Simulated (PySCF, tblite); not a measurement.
# C5H10Se: a rotation path, then NMR shifts on frames, part 2 of 2

tblite 0.8.0 and PySCF 2.14.0. Atoms count from 0. Earlier steps stand in the parts before.

## (5) Nuclear shieldings: image 4, PBE0/pcSseg-1

What the job is given:

```
{"job": {"kind": "nmr", "xc": "PBE0", "basis": "pcSseg-1", "pop": false}, "charge": 0, "multiplicity": 1}
C      2.516000     0.793300    -0.687800
C      1.548900     0.468600     0.150100
C      0.587700    -0.661200    -0.056100
C     -0.877600    -0.207700    -0.205100
C     -1.791500    -0.838700     0.830800
Se    -1.034000     1.797000    -0.088700
H      3.184600     1.614500    -0.494500
H      2.682100     0.245700    -1.601600
H      1.413300     1.024900     1.071400
H      0.657300    -1.327700     0.808300
H      0.882700    -1.226900    -0.942100
H     -1.236200    -0.441200    -1.212400
H     -1.739300    -1.924400     0.760300
H     -2.826000    -0.535400     0.673400
H     -1.493400    -0.538900     1.834000
H     -2.482200     1.767100    -0.133300
```

Level: GIAO PBE0/pcSseg-1 NMR shielding, non-relativistic, gas phase.

Output:

```text
coarse grid: 57952 points
cycle   1  E = -2597.2138361000  dE = -5.204e-01  |g| = 7.315e-01  |ddm| = 3.571e+00
cycle   2  E = -2597.2206023627  dE = -6.766e-03  |g| = 4.864e-01  |ddm| = 6.657e-01
cycle   3  E = -2597.2566259014  dE = -3.602e-02  |g| = 1.060e-01  |ddm| = 4.238e-01
cycle   4  E = -2597.2593065194  dE = -2.681e-03  |g| = 2.559e-02  |ddm| = 1.273e-01
cycle   5  E = -2597.2594671026  dE = -1.606e-04  |g| = 1.095e-02  |ddm| = 3.706e-02
cycle   6  E = -2597.2594967530  dE = -2.965e-05  |g| = 1.280e-03  |ddm| = 9.625e-03
cycle   7  E = -2597.2594969062  dE = -1.533e-07  |g| = 1.001e-03  |ddm| = 1.804e-03
final grid: 122840 points
cycle   8  E = -2597.2595446360  dE =  4.274e-07  |g| = 1.734e-03  |ddm| = 2.937e-03
cycle   9  E = -2597.2595430331  dE =  1.603e-06  |g| = 3.044e-03  |ddm| = 3.676e-03
cycle  10  E = -2597.2595454026  dE = -2.370e-06  |g| = 1.216e-04  |ddm| = 2.351e-03
cycle  11  E = -2597.2595454063  dE = -3.723e-09  |g| = 1.313e-05  |ddm| = 1.117e-04
cycle  12  E = -2597.2595454064  dE = -4.457e-11  |g| = 5.882e-06  |ddm| = 2.263e-05
converged SCF energy = -2597.2595454064

GIAO shielding tensors (ppm)
atom      isotropic    diamagn.    paramagn.     s11        s22        s33       span
  0 C       62.630     252.958    -190.328    -48.444     79.879    156.456    204.900
  1 C       41.678     257.063    -215.386    -84.416     44.780    164.669    249.085
  2 C      145.505     246.624    -101.119    127.066    146.399    163.050     35.984
  3 C      143.073     245.438    -102.366    105.497    156.778    166.943     61.447
  4 C      153.032     247.068     -94.036    128.938    149.259    180.898     51.959
  5 Se    1720.054    2999.088   -1279.034   1279.969   1582.549   2297.645   1017.676
  6 H       26.348      28.789      -2.441     23.052     25.207     30.785      7.733
  7 H       26.324      30.927      -4.603     22.435     25.660     30.877      8.442
  8 H       25.068      31.735      -6.667     21.140     23.829     30.236      9.096
  9 H       29.642      31.184      -1.542     25.312     29.427     34.187      8.875
 10 H       29.180      31.908      -2.728     25.246     27.492     34.803      9.557
 11 H       27.702      31.774      -4.072     22.980     26.187     33.940     10.960
 12 H       30.190      29.551       0.639     25.388     27.222     37.960     12.572
 13 H       30.390      30.069       0.321     25.037     29.169     36.963     11.926
 14 H       29.954      30.098      -0.144     26.784     28.606     34.473      7.689
 15 H       30.125      31.569      -1.444     21.160     26.506     42.709     21.549
```

Wall time 24 s (1 thread of Intel Xeon Platinum 8488C, shared host); peak memory 0.89 GiB.

Key values: δ C1 145.2, C0 124.3, C3 43.9, C2 41.4, H8 6.65, H7 5.39 ppm.

## (6) NMR shieldings: image 6, PBE0/pcSseg-1

What the job is given:

```
{"job": {"kind": "nmr", "xc": "PBE0", "basis": "pcSseg-1", "pop": false}, "charge": 0, "multiplicity": 1}
C      2.439600     0.863400    -0.470100
C      1.467500     0.315400     0.237400
C      0.553000    -0.744000    -0.295300
C     -0.919000    -0.307700    -0.285800
C     -1.645900    -0.667100     0.997300
Se    -1.016600     1.677300    -0.588800
H      3.074600     1.636100    -0.072100
H      2.643000     0.553100    -1.482900
H      1.280400     0.633200     1.255300
H      0.646600    -1.645800     0.317600
H      0.856900    -0.993400    -1.313900
H     -1.440400    -0.752100    -1.139900
H     -1.629400    -1.747100     1.139500
H     -2.686400    -0.347300     0.950100
H     -1.177600    -0.194000     1.857400
H     -2.453700     1.729000    -0.399000
```

Level: GIAO PBE0/pcSseg-1 NMR shielding, non-relativistic, gas phase.

Output:

```text
coarse grid: 57952 points
cycle   1  E = -2597.2174747770  dE = -5.176e-01  |g| = 7.328e-01  |ddm| = 3.548e+00
cycle   2  E = -2597.2229501088  dE = -5.475e-03  |g| = 4.929e-01  |ddm| = 6.763e-01
cycle   3  E = -2597.2605482067  dE = -3.760e-02  |g| = 1.098e-01  |ddm| = 4.386e-01
cycle   4  E = -2597.2634790338  dE = -2.931e-03  |g| = 2.615e-02  |ddm| = 1.320e-01
cycle   5  E = -2597.2636374172  dE = -1.584e-04  |g| = 1.136e-02  |ddm| = 3.704e-02
cycle   6  E = -2597.2636697670  dE = -3.235e-05  |g| = 1.435e-03  |ddm| = 1.021e-02
cycle   7  E = -2597.2636700013  dE = -2.342e-07  |g| = 9.936e-04  |ddm| = 1.698e-03
final grid: 122840 points
cycle   8  E = -2597.2636856245  dE =  3.857e-07  |g| = 1.654e-03  |ddm| = 2.978e-03
cycle   9  E = -2597.2636842561  dE =  1.368e-06  |g| = 2.847e-03  |ddm| = 3.374e-03
cycle  10  E = -2597.2636863146  dE = -2.059e-06  |g| = 1.421e-04  |ddm| = 2.171e-03
cycle  11  E = -2597.2636863197  dE = -5.151e-09  |g| = 1.340e-05  |ddm| = 1.299e-04
cycle  12  E = -2597.2636863198  dE = -3.865e-11  |g| = 5.617e-06  |ddm| = 2.364e-05
converged SCF energy = -2597.2636863198

GIAO shielding tensors (ppm)
atom      isotropic    diamagn.    paramagn.     s11        s22        s33       span
  0 C       62.850     252.684    -189.835    -48.854     80.867    156.536    205.389
  1 C       42.903     257.177    -214.274    -84.684     44.317    169.077    253.761
  2 C      143.878     246.706    -102.829    130.532    145.295    155.805     25.273
  3 C      143.604     246.143    -102.539    114.152    152.272    164.388     50.236
  4 C      155.519     247.385     -91.866    126.489    155.360    184.707     58.219
  5 Se    1714.905    2999.237   -1284.331   1320.077   1555.111   2269.528    949.450
  6 H       26.365      29.002      -2.638     22.904     25.323     30.867      7.963
  7 H       26.277      30.801      -4.523     22.242     25.716     30.874      8.631
  8 H       25.292      31.854      -6.562     21.477     24.850     29.550      8.073
  9 H       29.439      30.993      -1.554     25.377     28.240     34.701      9.324
 10 H       29.267      31.878      -2.612     25.377     27.553     34.870      9.493
 11 H       27.938      31.655      -3.717     23.452     26.061     34.301     10.848
 12 H       30.305      29.688       0.618     25.551     27.079     38.286     12.735
 13 H       30.356      30.147       0.209     24.934     29.337     36.796     11.862
 14 H       29.876      30.318      -0.442     26.643     28.394     34.591      7.949
 15 H       30.013      31.501      -1.488     21.118     26.265     42.657     21.540
```

It took 24 s on 1 thread of Intel Xeon Platinum 8488C, shared host; peak memory 0.78 GiB.

This run: δ C1 144.0, C0 124.1, C3 43.3, C2 43.0, H8 6.42, H7 5.44 ppm.

## (7) NMR shieldings: image 8, PBE0/pcSseg-1

What the job is given:

```
{"job": {"kind": "nmr", "xc": "PBE0", "basis": "pcSseg-1", "pop": false}, "charge": 0, "multiplicity": 1}
C      2.231200     0.947300    -0.243600
C      1.478600     0.017500     0.316500
C      0.516100    -0.832300    -0.453500
C     -0.926100    -0.345400    -0.301100
C     -1.454800    -0.442800     1.117400
Se    -1.018400     1.552100    -0.949800
H      2.896000     1.570000     0.330300
H      2.214900     1.119300    -1.309100
H      1.510600    -0.146100     1.385500
H      0.567300    -1.868000    -0.106100
H      0.781200    -0.809100    -1.513700
H     -1.571400    -0.907100    -0.984800
H     -1.396500    -1.473400     1.464900
H     -2.495200    -0.124400     1.161000
H     -0.875800     0.186300     1.789400
H     -2.465300     1.565100    -0.996700
```

Method: GIAO PBE0/pcSseg-1 NMR shielding, non-relativistic, gas phase.

Output:

```text
coarse grid: 57952 points
cycle   1  E = -2597.2202031076  dE = -5.132e-01  |g| = 7.333e-01  |ddm| = 3.533e+00
cycle   2  E = -2597.2249430069  dE = -4.740e-03  |g| = 4.959e-01  |ddm| = 6.804e-01
cycle   3  E = -2597.2631878486  dE = -3.824e-02  |g| = 1.136e-01  |ddm| = 4.495e-01
cycle   4  E = -2597.2663185058  dE = -3.131e-03  |g| = 2.756e-02  |ddm| = 1.328e-01
cycle   5  E = -2597.2664858366  dE = -1.673e-04  |g| = 1.129e-02  |ddm| = 3.557e-02
cycle   6  E = -2597.2665178531  dE = -3.202e-05  |g| = 1.638e-03  |ddm| = 1.030e-02
cycle   7  E = -2597.2665181901  dE = -3.370e-07  |g| = 1.000e-03  |ddm| = 1.869e-03
final grid: 122840 points
cycle   8  E = -2597.2665454929  dE =  4.206e-07  |g| = 1.675e-03  |ddm| = 2.526e-03
cycle   9  E = -2597.2665440446  dE =  1.448e-06  |g| = 2.907e-03  |ddm| = 3.481e-03
cycle  10  E = -2597.2665462002  dE = -2.156e-06  |g| = 1.462e-04  |ddm| = 2.233e-03
cycle  11  E = -2597.2665462056  dE = -5.398e-09  |g| = 1.372e-05  |ddm| = 1.322e-04
cycle  12  E = -2597.2665462056  dE = -5.230e-11  |g| = 5.804e-06  |ddm| = 2.391e-05
converged SCF energy = -2597.2665462056

GIAO shielding tensors (ppm)
atom      isotropic    diamagn.    paramagn.     s11        s22        s33       span
  0 C       59.715     253.676    -193.961    -54.239     75.350    158.034    212.272
  1 C       45.424     257.026    -211.602    -77.892     47.280    166.886    244.778
  2 C      142.841     246.855    -104.015    134.638    142.398    151.486     16.847
  3 C      141.647     246.610    -104.963    115.520    147.892    161.530     46.009
  4 C      158.650     247.614     -88.964    133.697    155.280    186.973     53.276
  5 Se    1709.445    2999.651   -1290.206   1204.048   1633.414   2290.873   1086.825
  6 H       26.190      29.168      -2.978     22.991     25.484     30.096      7.105
  7 H       26.103      31.170      -5.068     21.465     25.535     31.308      9.844
  8 H       25.397      31.816      -6.419     22.408     25.185     28.597      6.188
  9 H       29.266      30.689      -1.423     25.490     27.068     35.241      9.750
 10 H       29.234      31.506      -2.272     25.926     26.795     34.981      9.055
 11 H       28.112      31.824      -3.712     23.217     26.691     34.428     11.211
 12 H       30.438      30.054       0.383     25.659     27.062     38.592     12.932
 13 H       30.300      30.086       0.214     25.089     29.188     36.625     11.536
 14 H       29.970      30.423      -0.453     26.568     28.861     34.480      7.912
 15 H       29.792      31.401      -1.609     21.071     25.979     42.327     21.255
```

It took 25 s on 1 thread of Intel Xeon Platinum 8488C, shared host; peak memory 0.82 GiB.

This run: δ C1 141.5, C0 127.2, C3 45.3, C2 44.1, H8 6.32, H7 5.61 ppm.

## (8) Side by side: NMR shifts

Shifts (ppm) of some atoms, chosen among heavy atoms and hydrogens apart, with basis size and wall time:

```tsv
frame	C1	C0	C2	C4	H8	H11	Se5	functions	time
image 0	147.4	121.2	48.0	31.4	6.24	3.40	81	176	23 s
image 2	147.4	122.0	43.8	32.7	6.23	3.81	61	176	23 s
image 4	145.2	124.3	41.4	33.9	6.65	4.01	38	176	24 s
image 6	144.0	124.1	43.0	31.4	6.42	3.78	43	176	24 s
image 8	141.5	127.2	44.1	28.3	6.32	3.61	49	176	25 s
```

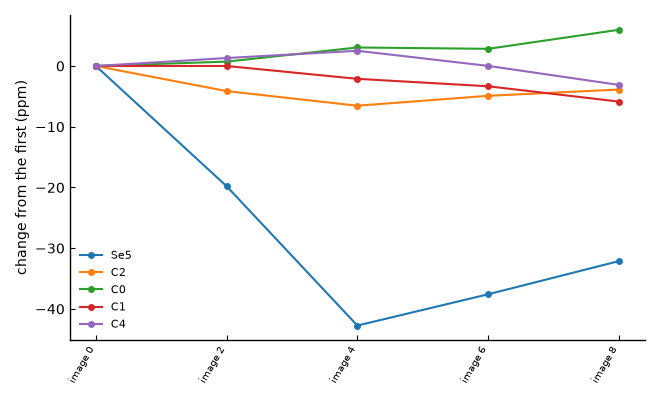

How five of the tabulated atoms move from run to run.

## (9) Outcome

The summary covers parts 1 to 2.

| quantity | value |
| --- | --- |
| barrier | 0.141 eV (3.2 kcal/mol) at image 4 |
| end to end (GFN2-xTB) | 0.007 eV |
| 13C shifts against TMS (PBE0/pcSseg-1, image 0) | 147.4, 121.2, 48.1, 48.0, 31.4 ppm |
| 1H shifts against TMS (PBE0/pcSseg-1, image 0) | 6.24, 5.38, 5.30, 3.40, 2.31, 2.25, 1.82, 1.61, 1.47, 1.41 ppm |
| 77Se shifts against Me2Se (PBE0/pcSseg-1, image 0) | 81 ppm |
| range of the shift of Se5 | 38 to 81 ppm |

**Reading.** Along the band the dihedral turns by 118°, and the top (dihedral 0°) lies 3.2 kcal/mol above the start (GFN2-xTB, rough), so at room temperature this motion is fast. Ends this close can change order at a higher level. The top was not checked by a frequency run. Shifts at one fixed geometry are not the observed spectrum, which averages over the motion. In the first frame run (image 0): The largest span, 1071 ppm, is at Se5, where the paramagnetic term is -1322 ppm. In ppm, Se5 moves most: its shift spreads over 43 ppm, from 38 (image 4) to 81 (image 0). Spin-orbit coupling is left out, which matters for shieldings and couplings at and beside the heavy atoms.
